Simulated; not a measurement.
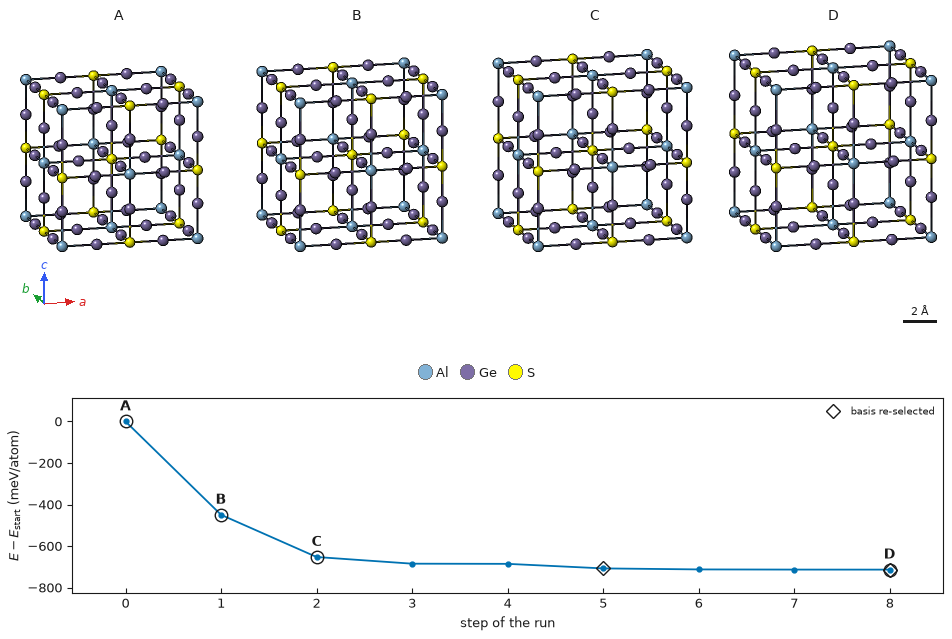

Frames of a relaxation of crystalline AlGe₆S (a generated structure, set up in Fm-3m) (coarse preliminary run), marked on the history of the run. A ball-and-stick model of the conventional cell (4 times the calculation's cell), seen slightly off an axis. Lengths and directions refer to the drawn axes.

Theory: DFT PBE, scalar-relativistic, plane waves, PAW.

Input file:
```yaml
crystal:
  lattice:
    - [0.0, 4.30783688, 4.30783688]
    - [4.30783688, 0.0, 4.30783688]
    - [4.30783688, 4.30783688, 0.0]
  atoms:
    - { symbol: Al, position: [0.0, 0.0, 0.0] }
    - { symbol: Ge, position: [0.74458659, 0.25541341, 0.25541341] }
    - { symbol: Ge, position: [0.25541341, 0.74458659, 0.74458659] }
    - { symbol: Ge, position: [0.25541341, 0.74458659, 0.25541341] }
    - { symbol: Ge, position: [0.74458659, 0.25541341, 0.74458659] }
    - { symbol: Ge, position: [0.25541341, 0.25541341, 0.74458659] }
    - { symbol: Ge, position: [0.74458659, 0.74458659, 0.25541341] }
    - { symbol: S, position: [0.5, 0.5, 0.5] }
basis:
  ecutwfc: 420
kpoints:
  mp_grid: { grid: [4, 4, 4] }
hamiltonian:
  xc: pbe
scf:
  occupations: { method: gaussian, width: 0.1 }
  lower_state_search: "off"
output:
  forces: true
  stress: true
  eigenvalues: true
relax:
  adjacent_minimum: "off"
  f_tol: 0.04
  max_steps: 70
  cell: { stress_tol: 0.4 }
```

Command:
```bash
dft run input.yaml --threads 1 --pin off --max-ram 2048MiB --backend cpu --events-out ev --progress --plain --runs-dir out
```

**Describe the path.**

No atom moves by more than 0.005 Å relative to the cell. The volume changes by +50.4 %, with a = b = c 8.616 → 9.871 Å (+14.6 %). Some distances before and after: Al1–Ge2 2.201 → 2.519 Å, Ge2–S8 2.107 → 2.416 Å. The space group stays Fm-3m (No. 225). After 6 accepted moves (8 points after the start) the energy has fallen by 713 meV per atom. Largest force component: 0.98 eV/Å at the start, 0.011 eV/Å at the end. The pressure goes from 32.79 to 0.03 GPa. At 2 points the geometry stayed and the basis and grid were re-selected for the new cell (energy shift of 21.9 meV per atom at most each time). The run took 51 s on 1 thread of Arm Neoverse V2, with other jobs on the host, peak memory 0.5 GiB. Energy changes below include the shifts from bases selected anew. From step 0 to 1: Ge atoms move most (0.02 Å), volume +15.4 %, energy −449 meV per atom. From step 1 to 2: volume +14.6 %, energy −203 meV per atom. From step 2 to 8: volume +13.8 %, energy −60.7 meV per atom.
